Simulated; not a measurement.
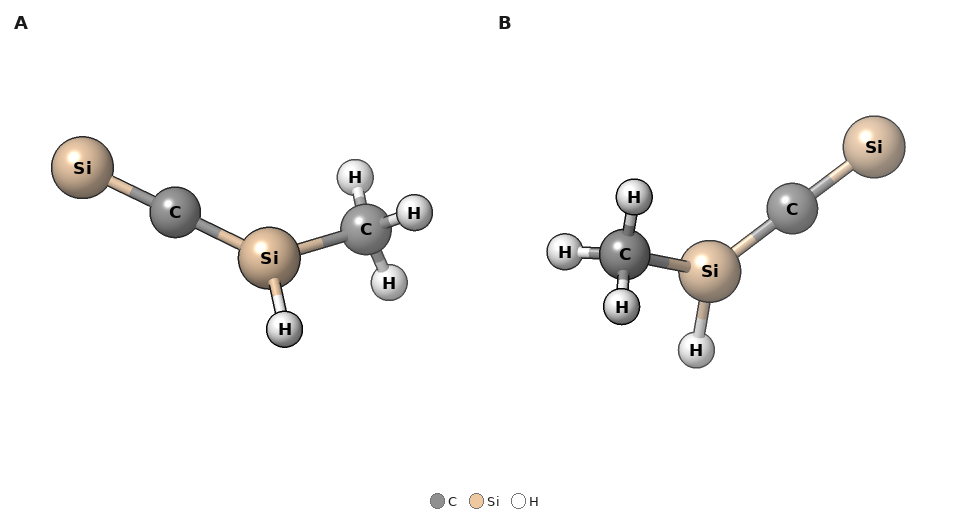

Distant atoms are faded towards the background colour. Computed geometry: PBE0-D4/def2-TZVP optimisation. No frequency run is at hand to confirm it as a minimum.

### Are A and B the same structure? If not, how do they differ?

Yes. They are the same structure, C2H4Si2, seen from two directions. With point group Cs it is achiral, so its mirror image would be the same too.

The PBE0-D4/def2-TZVP run behind this (8 atoms in its input) took 29 s of wall time on 2 threads of Arm Neoverse V1. The host was shared, so the time is rough. The program was a development build.
